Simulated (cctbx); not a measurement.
# Bonding in the diffraction of YAl₃

YAl₃ (space group Pm3̄m, No. 221); a = 4.262 Å. Static structure factors of the conventional cell, from a density by PBE in GPAW (a 450 eV cutoff and 6 × 6 × 6 k-points), are set against those of free spherical atoms at the same places. The cell and the atoms were relaxed with PBE first.

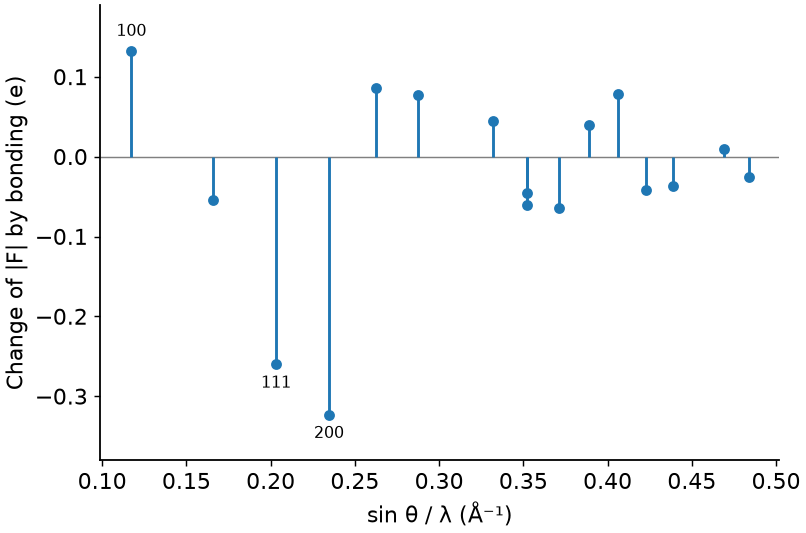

Among the reflections shown the largest change is on 200: |F| goes from 55.11 to 54.79 e, a change of −0.6 %. Past 0.33 Å⁻¹ no reflection shown changes by more than 0.08 e. Bonding rearranges the outer electrons, which are spread out and therefore scatter to small angles alone.

| reflection | d (Å) | free atoms (e) | crystal (e) | change (e) |
| --- | --- | --- | --- | --- |
| 100 | 4.262 | 23.70 | 23.83 | 0.133 |
| 110 | 3.014 | 22.40 | 22.34 | −0.054 |
| 111 | 2.461 | 57.84 | 57.58 | −0.260 |
| 200 | 2.131 | 55.11 | 54.79 | −0.323 |
| 210 | 1.906 | 19.69 | 19.77 | 0.086 |
| 211 | 1.740 | 18.99 | 19.07 | 0.077 |
| 220 | 1.507 | 47.81 | 47.86 | 0.045 |
| 221 | 1.421 | 17.35 | 17.31 | −0.045 |

Whether YAl₃ takes this structure at room conditions isn't tested here.

Unless a measurement is named, the values are calculated.

Measured cost of this study's runs, whether or not they are used above (YAl3), on shared hosts:

| program | run | level | atoms | k-mesh | cutoff | hardware | wall time |
| --- | --- | --- | --- | --- | --- | --- | --- |
| GPAW | SCF and density | PBE | 4 | 6×6×6 | 450 eV | 4 MPI ranks of Arm Neoverse N1 | 11 s |
| cctbx | structure factors | – | – | – | – | 1 thread of Arm Neoverse N1 | 0.44 s |

Each time is that of one step. Some steps read the files of earlier runs, which need not all be listed here.
